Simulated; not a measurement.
**BClF2···NH3: density, localisation and related maps**

The calculation's input:

```
crystal:
  periodic: [false, false, false]
  atoms:
    - { symbol: B, position_ang: [0.0, 0.0, 0.0] }
    - { symbol: Cl, position_ang: [0.0, 0.0, 2.21] }
    - { symbol: F, position_ang: [1.1431, 0.0, -0.66] }
    - { symbol: F, position_ang: [-1.1431, 0.0, -0.66] }
    - { symbol: "N", position_ang: [0.0773, -1.7539, 0.5833] }
    - { symbol: H, position_ang: [-0.441, -2.5119, 0.0539] }
    - { symbol: H, position_ang: [0.64, -2.0009, 1.4471] }
    - { symbol: H, position_ang: [0.0556, -1.2621, 1.6502] }
basis:
  gaussian: { orbitals: def2-SVP }
hamiltonian:
  xc: pbe
relax:
  f_tol: 0.15
  max_steps: 25
  restrain:
    - { distance: [0, 4], at: 2.75, k: 30.0 }
    - { distance: [7, 1], at: 2.57, k: 30.0 }
    - { distance: [0, 1], at: 1.86, k: 30.0 }
    - { distance: [7, 4], at: 1.06, k: 30.0 }
output:
  orbitals: {}
```

Command:

```sh
dft run input.yaml --threads 2 --pin off --max-ram 3072MiB --backend cpu --events-out ev --progress --plain --runs-dir out
```

The fields are those of the run's last geometry, not of the input's.

Not at a stationary point (largest force 1.1 eV/Å).

Method: RKS PBE/def2-SVP.

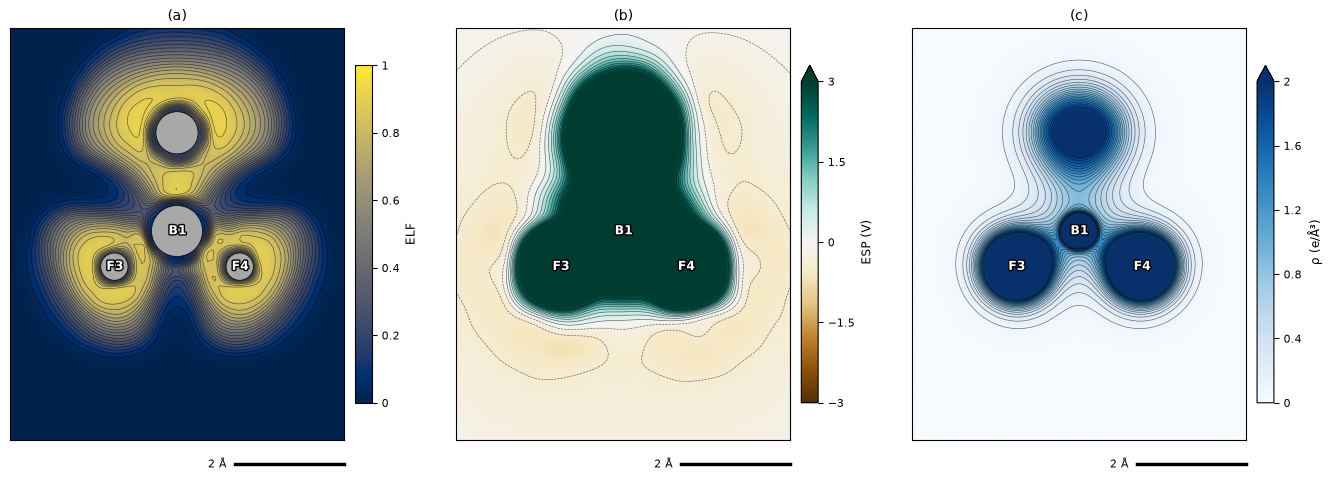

Figure 1. (a) ELF; (b) molecular electrostatic potential; (c) electron density on the plane of atoms F3, B1 and F4. Grey discs cover the atomic cores in the ELF map.

What do the fields say about this system?

The plane passes through B and F nuclei.
B–F (1.32 Å): ρ is about 2.2 e/Å³ halfway; the ELF peaks at about 0.85 between the atoms: a shared but strongly polarised pair.
The ELF also peaks beside F3, F4 and Cl2, away from the bonds: lone-pair regions.
Outside the dense part of the complex the potential is most negative (−0.7 V) near F3.

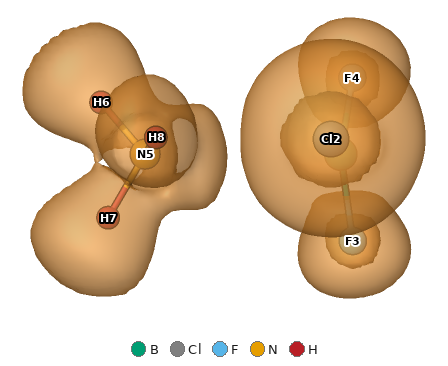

Figure 2. Isosurface of the ELF at 0.75 (orange), seen from one side. Core shells and regions of very low density are left out.

What do the ELF domains correspond to?

At this value the surface marks out one region on Cl in which the atom's valence shell and bonds are merged, two regions on F in which the atom's valence shell and bonds are merged and one joined region spread over several atoms (H, N), in which their bonds and any lone pairs are merged.


B1···N5 (2.73 Å): the ELF is about 0.20 at the midpoint.

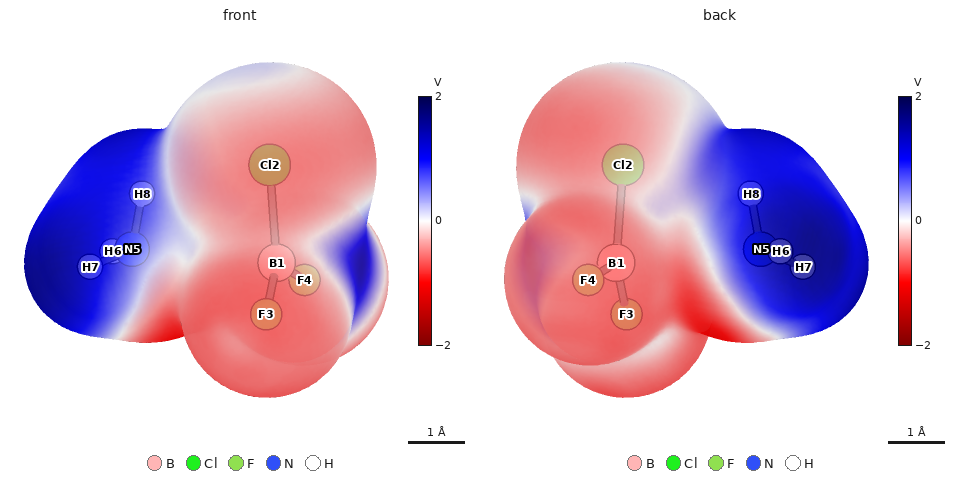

Figure 3. The electrostatic potential painted on the density surface at 0.002 e/bohr³, seen from the front and from behind; red is negative and blue positive.

Describe the electrostatic potential map.

The most negative region (about −1.0 V) lies over the gap between the two molecules, near B1 and N5, the most positive (about +1.7 V) over H6 and H7. N5 is a likely acceptor of a hydrogen bond.

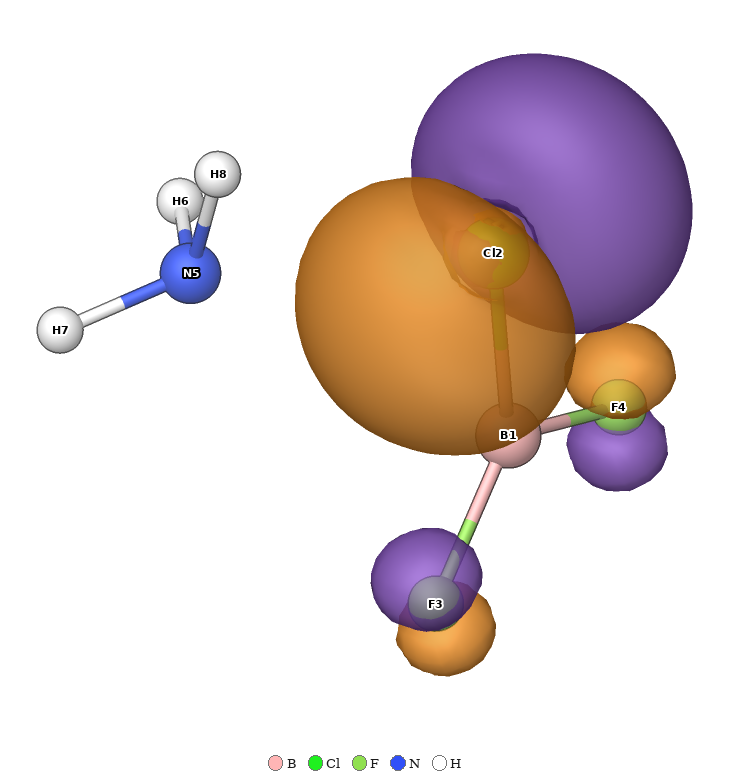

Figure 4. The HOMO−1 at ±0.15 Å⁻³ᐟ² (orange and purple are the two phases), seen at an oblique angle.

Describe this orbital and give its energy.

By Hirshfeld shares it lies mainly on Cl2 (about 90 %); largely a lone pair of Cl2. Its energy is −7.50 eV.

The PBE/def2-SVP relaxation behind this (8 atoms in its input) took 21 s of wall time on 2 threads of Arm Neoverse V2, with a peak memory of 0.14 GiB. The host was shared, and the program was a development build.
